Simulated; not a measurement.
**Eu3Si (antiAuCu3): response to moved atoms and strain**

How does Eu3Si (antiAuCu3) push back when it is distorted? Each run changes the relaxed cell in one way. The cell was built by placing the elements on the sites of a structure type; the runs don't test whether it is the stable form.

Program: an electronic-structure code. Level of theory: DFT PBEsol, scalar-relativistic, plane waves, PAW. These are calculated values, not measurements.

## 1. The starting structure

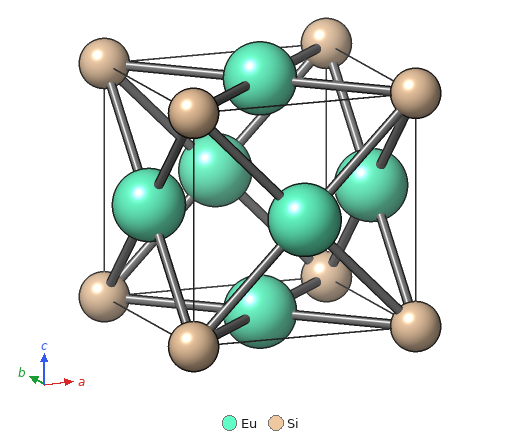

The starting structure, seen slightly off an axis (europium green, silicon light orange). Atoms on the faces are drawn again on the opposite ones.

As a file:

```
CELL_PARAMETERS angstrom
4.71342 0.00000 0.00000
0.00000 4.71342 0.00000
0.00000 0.00000 4.71342
ATOMIC_POSITIONS crystal
Eu 0.00000 0.50000 0.50000
Eu 0.50000 0.50000 0.00000
Eu 0.50000 0.00000 0.50000
Si 0.00000 0.00000 0.00000
```

An earlier run at PBEsol left this cell at 26.179 Å³/atom and 0.00 GPa (6×6×6 mesh).

The changes: atom 4 (Si) moved 0.12 Å along x; strain e4 = +0.03, atoms carried along.

## 2. Atom 4 (Si) moved 0.12 Å along x

The input, input.yaml:

```yaml
crystal:
  lattice:
    - [4.7134196627, 0.0, 0.0]
    - [0.0, 4.7134196627, 0.0]
    - [0.0, 0.0, 4.7134196627]
  atoms:
    - { symbol: Eu, position: [0.0, 0.5, 0.5], spin: 7.64 }
    - { symbol: Eu, position: [0.5, 0.5, 0.0], spin: 7.64 }
    - { symbol: Eu, position: [0.5, 0.0, 0.5], spin: 7.64 }
    - { symbol: Si, position: [0.0254592225, 0.0, 0.0] }
basis:
  ecutwfc: 420
  ecutrho_ratio: 4
kpoints:
  mp_grid: { grid: [6, 6, 6] }
hamiltonian:
  xc: pbesol
scf:
  occupations: { method: gaussian, width: 0.05 }
  lower_state_search: "off"
output:
  forces: true
  stress: true
  eigenvalues: true
  populations: true
magnetization:
  spin_polarized: true
checkpoint:
  read: start.run
  write: ck
  compress: false
  write_wavefunctions: false
  write_every: 100000
```

start.run holds the converged state of the cell before the atoms were moved.

Run with:

```bash
> dft run input.yaml --threads 4 --pin off --max-ram 4096MiB --backend cpu --events-out ev --progress --plain --runs-dir out
```

What it wrote, shortened:

```text
Warning: checkpoint.read: the run can stay near the saved state's solution: 1 site(s) moved relative to the saved geometry (max |Δs| = 2.546e-2 fractional); the SCF starts from the saved state under `checkpoint.density_extrapolation: transplant`, in force with no word given. A run without [...]
Warning: RAYON_NUM_THREADS=4 ignored (pool sized by the plan → 4); use --threads N
Eu: projections on atomic orbitals take those of the free atom [Kr 4d10] 4f7 5s2 5p6 5d0 6s2, of charge +0.00 (hamiltonian.pseudopotentials.projection_atoms); the dataset's partial waves leave at most 1.0e-3 of an orbital's norm unspanned inside its sphere
[...]
Pseudopotentials: kind: paw
Pseudopotential: Eu, paw, valence charge 17, recommended cutoff 420 eV (normal), Eu.paw
Pseudopotential: Si, paw, valence charge 4, recommended cutoff 420 eV (normal), Si.paw
Functional definition: PBEsol
[...]
Crystal: 4 atoms, lattice volume = 104.715 Å³
Basis set: ecut = 420 eV, 2103 PW (Γ), exchange–correlation on 64×64×64 points (8 copies of the dense FFT grid, shifted against one another)
Bands: 47, of which v1, the nominal top of the filled ones, is band 28 counted from 1 (27 counted from 0)
Symmetry: 8 space group operations
Space group: P4mm (ITA 99), of the structure as read, at distance tolerance 4.7e-5 Å
Magnetic group: BNS 99.163 (UNI 823), of the structure as read, at distance tolerance 4.7e-5 Å
k-points: 40 of 216 (time reversal used)
[...]
Starting moments: Σ|m| = 22.92 μB on 3 of 4 sites; this step starts from the density that it was given
[...]
spin=Collinear: Kerker preconditioning applied to the charge; magnetization (m = ρ↑ − ρ↓) channel mixes plain (no charge-response kernel on spin).
[...]
SCF iter   9: F=-26616.035261 eV  HF=-26616.035261 eV  |F-HF|=1.42e-8  |Δ(HF+E_count)|=   4.35e-8  Δρ=2.81e-6 (↑2.81e-6 ↓1.97e-6)  dr2=2.50e-8  dr2_m=1.87e-9  M=21.570 μB ∫|m|=21.873 μB  ethr=1.82e-10  ⟨swp⟩=7.2  Hψ=16826  notcnv=0
[...]
SCF converged after 9 iterations
Magnetization: 21.5698 μB (38.2849 up, 16.7151 down)
Absolute magnetization: 21.8735 μB (∫|ρ↑−ρ↓|, with the PAW one-centre terms)
Spin contamination: 0.0634 ħ² per cell (⟨S²⟩ above its minimum at these occupations)
Per-site moments (μB) at R_I (Å): [(6.948490730866993, 1.3748175400051865), (6.917329976376133, 1.34027287543341), (6.917329976376143, 1.34027287543341), (-0.1484957146548728, 1.34027287543341)]
Free energy (F): -26616.035261 eV
[...]
E sigma→0 (E₀):  -26616.033505 eV
Entropy (-TS):   -0.003511 eV (-0.878 meV/atom)
Fermi energy:    12.553185 eV
[...]
--- Forces (eV/Å), atoms counted from 1 ---
  atom   1  Eu     0.08540658     0.00000000     0.00000000
  atom   2  Eu     0.07952532     0.00000000     0.00000000
  atom   3  Eu     0.07952532     0.00000000     0.00000000
  atom   4  Si    -0.24447800     0.00000000     0.00000000
[...]
--- Stress (GPa, compression-positive) ---
        0.163704       0.000000       0.000000
        0.000000       0.119485       0.000000
        0.000000       0.000000       0.119485
  P = ⅓ Tr σ = 0.1342 GPa (1.342 kbar)
--- Band table (eV; the first three rows and the last of 80) ---
[...]
--- Löwdin populations: 4 sites ---
  site symbol       q [e]    m [muB]
     0     Eu     16.9767     7.2661
     1     Eu     16.9803     7.2675
     2     Eu     16.9803     7.2675
     3     Si      4.0164    -0.2512
  spilling = 0.000843 (of n_electrons = 55.000000)
```

Run time: 15 s. Hardware: 4 threads of an Arm CPU, shared host; peak memory 0.57 GiB.

Result: volume 26.179 Å³/atom, pressure 0.13 GPa, a metal on this mesh, moments in the atoms' spheres Eu 6.95, 6.92; Si -0.15 μB.

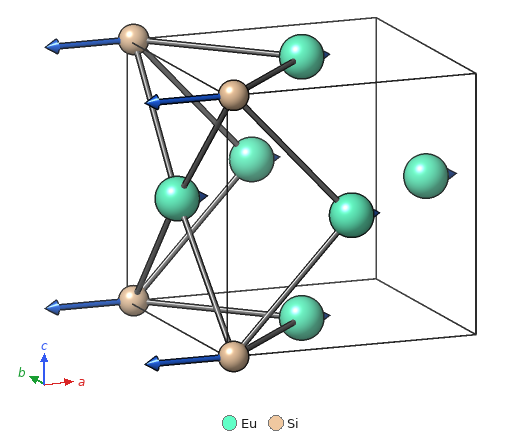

Forces on the atoms; the longest arrow is 0.24 eV/Å.

## 3. Strain e4 = +0.03, atoms carried along

The input, input.yaml:

```yaml
crystal:
  lattice:
    - [4.7134196627, 0.0, 0.0]
    - [0.0, 4.7134196627, 0.0707012949]
    - [0.0, 0.0707012949, 4.7134196627]
  atoms:
    - { symbol: Eu, position: [0.0, 0.5, 0.5], spin: 7.64 }
    - { symbol: Eu, position: [0.5, 0.5, 0.0], spin: 7.64 }
    - { symbol: Eu, position: [0.5, 0.0, 0.5], spin: 7.64 }
    - { symbol: Si, position: [0.0, 0.0, 0.0] }
basis:
  ecutwfc: 420
  ecutrho_ratio: 4
kpoints:
  mp_grid: { grid: [6, 6, 6] }
hamiltonian:
  xc: pbesol
scf:
  occupations: { method: gaussian, width: 0.05 }
output:
  forces: true
  stress: true
  eigenvalues: true
  populations: true
magnetization:
  spin_polarized: true
```

Run with:

```bash
> dft run input.yaml --threads 4 --pin off --max-ram 4096MiB --backend cpu --events-out ev --progress --plain --runs-dir out
```

What it wrote, shortened:

```text
Warning: where an SCF of this run starts from atoms to list the orders of its open shells, Eu (sites 0, 1, 2, from 0) starts with 6.32 μB on its 4f shell and 0.68 μB on its 5d shell, in the place of the 7.64 μB that the deck gives it: its open shells can hold no more by Hund's first rule. [...]
Warning: RAYON_NUM_THREADS=4 ignored (pool sized by the plan → 4); use --threads N
Eu: projections on atomic orbitals take those of the free atom [Kr 4d10] 4f7 5s2 5p6 5d0 6s2, of charge +0.00 (hamiltonian.pseudopotentials.projection_atoms); the dataset's partial waves leave at most 1.0e-3 of an orbital's norm unspanned inside its sphere
[...]
Pseudopotentials: kind: paw
Pseudopotential: Eu, paw, valence charge 17, recommended cutoff 420 eV (normal), Eu.paw
Pseudopotential: Si, paw, valence charge 4, recommended cutoff 420 eV (normal), Si.paw
Functional definition: PBEsol
[...]
Crystal: 4 atoms, lattice volume = 104.691 Å³
[...]
Spin contamination: 0.0638 ħ² per cell (⟨S²⟩ above its minimum at these occupations)
Per-site moments (μB) at R_I (Å): [(6.925135487688861, 1.3541952769169217), (6.926691000576759, 1.3541952769169217), (6.926691000576753, 1.3541952769169217), (-0.1494891489256379, 1.3541952769169217)]
Free energy (F): -26616.040756 eV
[...]
E sigma→0 (E₀):  -26616.039054 eV
Entropy (-TS):   -0.003404 eV (-0.851 meV/atom)
Fermi energy:    12.549925 eV
[...]
--- Forces (eV/Å), atoms counted from 1 ---
  atom   1  Eu     0.00000000    -0.00000000    -0.00000000
  atom   2  Eu    -0.00000000     0.00000000     0.00000000
  atom   3  Eu    -0.00000000     0.00000000     0.00000000
  atom   4  Si     0.00000000     0.00000000     0.00000000
[...]
--- Stress (GPa, compression-positive) ---
       -0.011916       0.000000       0.000000
       -0.000000       0.062160      -0.953427
       -0.000000      -0.953427       0.062160
  P = ⅓ Tr σ = 0.0375 GPa (0.375 kbar)
--- Band table (eV; the first three rows and the last of 104) ---
[...]
--- Löwdin populations: 4 sites ---
  site symbol       q [e]    m [muB]
     0     Eu     16.9792     7.2571
     1     Eu     16.9793     7.2588
     2     Eu     16.9793     7.2588
     3     Si      4.0159    -0.2510
  spilling = 0.000843 (of n_electrons = 55.000000)
```

Run time: 22 s. Hardware: 4 threads of an Arm CPU, shared host; peak memory 0.7 GiB.

This gives: volume 26.173 Å³/atom, pressure 0.04 GPa, metallic, moments in the atoms' spheres Eu 6.93; Si -0.15 μB.

## 4. Results

| change | change of free energy (meV/atom) | largest force (eV/Å) | largest change of stress (GPa) |
| --- | --- | --- | --- |
| atom 4 (Si) moved 0.12 Å along x | 3.71 | 0.244 | 0.16 |
| strain e4 = +0.03, atoms carried along | 2.33 | 0.000 | 0.95 |

Moving atom 4 by 0.12 Å meets a restoring force of 0.244 eV/Å along the move, a force constant of about 2.0 eV/Å². The strain e4 = +0.03 changes that stress component by -0.95 GPa (compression positive), a ratio of 32 GPa; that is a secant over a finite strain with the atoms carried along, not the elastic constant. No change lowers the energy by more than 0.5 meV/atom; other distortions weren't tried. No U acts on the 4f shell, so its levels can lie too near the Fermi level. Spin–orbit coupling is left out, though the cell holds Eu; it splits the 4f levels.
